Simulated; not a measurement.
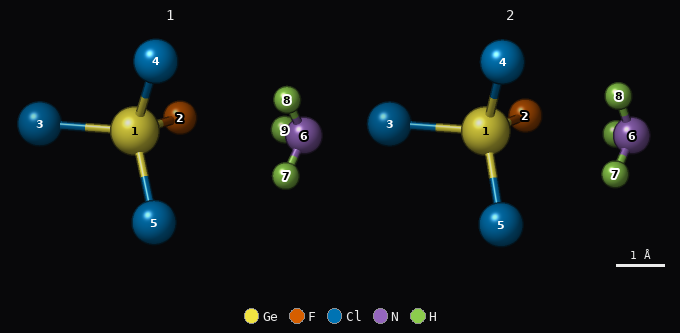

Two geometries of GeNH3Cl3F, drawn at one scale. One is the start of a relaxation, the other its converged end. Style: ball-and-stick. Shown at a tilt.

Method: RKS PBE0-D4/def2-SVP. (no spin polarisation; force threshold 0.03 eV/Å; at most 50 steps)

### Which one is relaxed?

Structure 1 is the relaxed one. The run was meant to prepare an end point of a later path (reaction) calculation, from a guessed geometry; whether the relaxed structure still is that end point isn't judged here. N6 moves most after the best rigid fit: 0.26 Å. By element the largest moves are N 0.26 Å, H 0.25 Å, Ge 0.23 Å, Cl 0.22 Å, F 0.13 Å. Among the contacts that change: Ge1–F2 1.702 → 1.721 Å, N6–H9 1.032 → 1.018 Å, Ge1–Cl3 2.126 → 2.115 Å, Ge1–Cl4 2.124 → 2.118 Å. Among the angles between lasting bonds that change: H7–N6–H8 110.6° → 106.7°, H8–N6–H9 110.3° → 106.6°, F2–Ge1–Cl4 112.4° → 108.8°. The energy falls by 0.083 eV in 6 geometry steps. Largest force component: 0.79 eV/Å at the start, 0.029 eV/Å at the end. Cost: 20 s on 4 threads of Arm Neoverse V2 (shared host), peak memory 0.38 GiB.
